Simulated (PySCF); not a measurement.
**Single-point calculation of GeH$_{2}$BrF**

- system: GeH$_{2}$BrF
- method: MP2/cc-pVTZ, RHF (PySCF 2.14.0)

The geometry comes from this level: PBE0-D4/def2-TZVP.

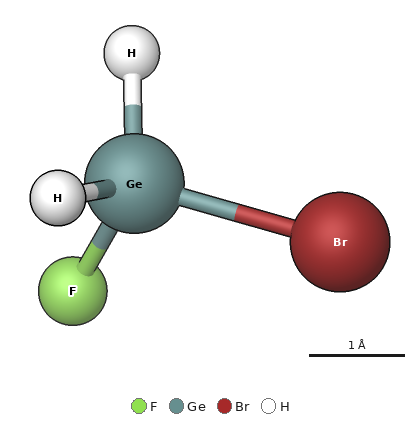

Fig. 1: The structure (ball-and-stick view, seen at a tilt). Sticks mark near contacts.

Input (run.py)
```python
# [F][GeH2][Br]
from pyscf import gto, mp

molecule = gto.M(
    atom='input.xyz',
    max_memory=1860,
    verbose=3,
    basis='cc-pvtz',
)

myscf = molecule.RHF()
myscf.conv_tol = 1e-05
myscf.kernel()

pt = mp.MP2(myscf, frozen=19).run()
energy = pt.e_tot
print('E(%s) = %.9f' % ('MP2', energy))
```

File input.xyz
```
5
BrFGeH2
F     -1.404200    -0.636400     0.708300
Ge    -0.067600     0.121600    -0.088700
Br     1.786000    -1.117800     0.415200
H      0.076200     1.519100     0.514700
H     -0.340400     0.039900    -1.590900
```

Hardware: 1 thread of Intel Xeon (Granite Rapids), 16 GiB of memory available, shared host.

Run as:
```bash
OMP_NUM_THREADS=1 python run.py
```

What the program printed
```
converged SCF energy = -4748.59359241541
E(RMP2) = -4749.26656119362  E_corr = -0.672968778212308
E(SCS-RMP2) = -4749.24089290073  E_corr = -0.647300485326979
E(MP2) = -4749.266561194
```

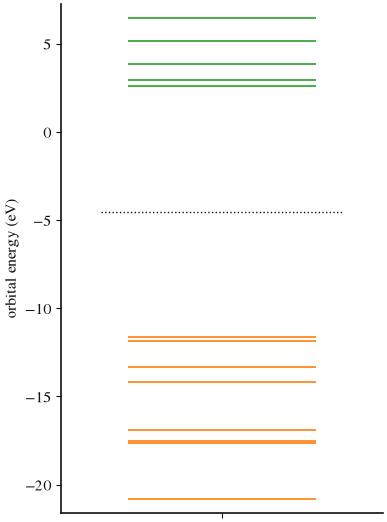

Fig. 2: Orbital energies near the frontier (SCF reference); the dotted line parts filled from empty levels, and levels within 0.02 eV of each other stand side by side. Highest filled −11.65 eV, lowest empty 2.63 eV, 14.28 eV apart.

Key numbers

```tsv
quantity	value
outcome	converged
total energy	−4749.266561 hartree
SCF energy	−4748.593592 hartree
correlation energy	−0.672969 hartree
basis functions	144
HOMO of the SCF reference	−11.65 eV
LUMO of the SCF reference	2.63 eV
wall time	7.5 s
peak memory	0.72 GiB
```
